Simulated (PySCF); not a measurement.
Atomic calculation for S

- system: S, configuration 1s2 2s2 2p6 3s1 3p5, multiplicity 3.
- method: unrestricted HF, aug-cc-pVQZ-DK, spin-free X2C-1e, Gaussian nucleus (PySCF)

**Input**
```python
from pyscf import gto, scf, dft, mp, cc
import basis_set_exchange as bse
mol = gto.M(atom="S 0 0 0", charge=0, spin=2, symmetry="D2h",
            basis=gto.basis.parse(bse.get_basis("aug-cc-pVQZ-DK", elements=["S"], fmt="nwchem")),
            nucmod="G")
mf = scf.UHF(mol).sfx2c1e()
mf.irrep_nelec = {'Ag': (3, 2), 'B1u': (2, 2), 'B2u': (2, 2), 'B3u': (2, 1)}
mf.kernel()
```

The script is an equivalent of what the driver set up; the driver started from orbitals of its own, so the log can be shorter than this script's would be, and it computed the properties (radii, ⟨L²⟩, response) afterwards. It held the occupations shell by shell, which the script's counts by irreducible representation don't always enforce.

**The program's output (extracts)**
```
damping factor = 0
level_shift factor = 0
DIIS = <class 'pyscf.scf.diis.CDIIS'>
diis_start_cycle = 1
diis_space = 10
diis_damp = 0
SCF conv_tol = 1e-09
SCF conv_tol_grad = None
number electrons alpha = 9  beta = 7
cycle= 1 E= -398.168090155557  delta_E= -0.00288  |g|= 0.0173  |ddm|= 0.04
cycle= 2 E= -398.168318066705  delta_E= -0.000228  |g|= 0.00573  |ddm|= 0.0173
cycle= 3 E= -398.168349148863  delta_E= -3.11e-05  |g|= 0.000588  |ddm|= 0.00896
cycle= 4 E= -398.168349767335  delta_E= -6.18e-07  |g|= 0.000227  |ddm|= 0.00246
cycle= 5 E= -398.168349877963  delta_E= -1.11e-07  |g|= 7.47e-05  |ddm|= 0.00119
cycle= 6 E= -398.168349890434  delta_E= -1.25e-08  |g|= 1.31e-05  |ddm|= 0.000542
cycle= 7 E= -398.168349890747  delta_E= -3.13e-10  |g|= 2.14e-06  |ddm|= 7.37e-05
converged SCF energy = -398.168349890747  <S^2> = 2.0424086  2S+1 = 3.0281404
```

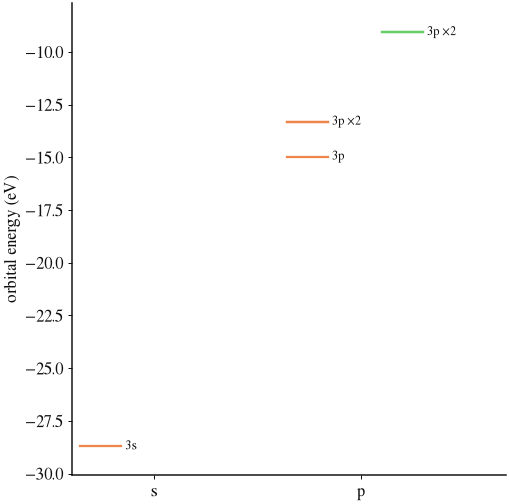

Fig. 1: Orbital energies of the mean field, from the top down to −28.7 eV, by angular momentum, α spin at the left of each column and β at the right; ×n counts the orbitals under one label. Empty levels that the record names by l alone aren't drawn. The highest filled orbital is 3p β at −9.06 eV, the lowest empty one s β at −10.8 eV.

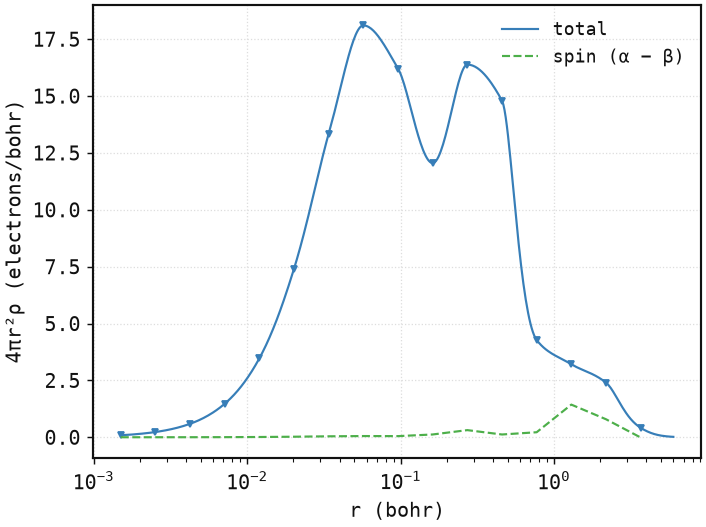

Fig. 2: Spherically averaged radial density 4πr²ρ of the mean field and its spin part; markers are the stored points, which are sparse, and the line is a monotone interpolation between them. The largest stored value is 18.1 electrons/bohr at r = 0.057 bohr. Root-mean-square radii of the shells: 1s 0.112, 2p 0.491, 2s 0.517, 3s 1.80, 3p 2.27 bohr.

**Results in brief**

| quantity | value |
| --- | --- |
| outcome | converged |
| total energy | −398.168350 hartree |
| ⟨S²⟩ | 2.042 |
| ⟨L²⟩ | 2.02 |
| SCF iterations | 7 |
| hardware | 1 CPU thread, shared host |
| CPU time | 6.6 s (integrals apart) |

**Remarks**

The driver held the occupations shell by shell, and empty s levels lie below the filled 3p. This is not the ground configuration of the species. Limits: unstable response matrix: no polarizability.
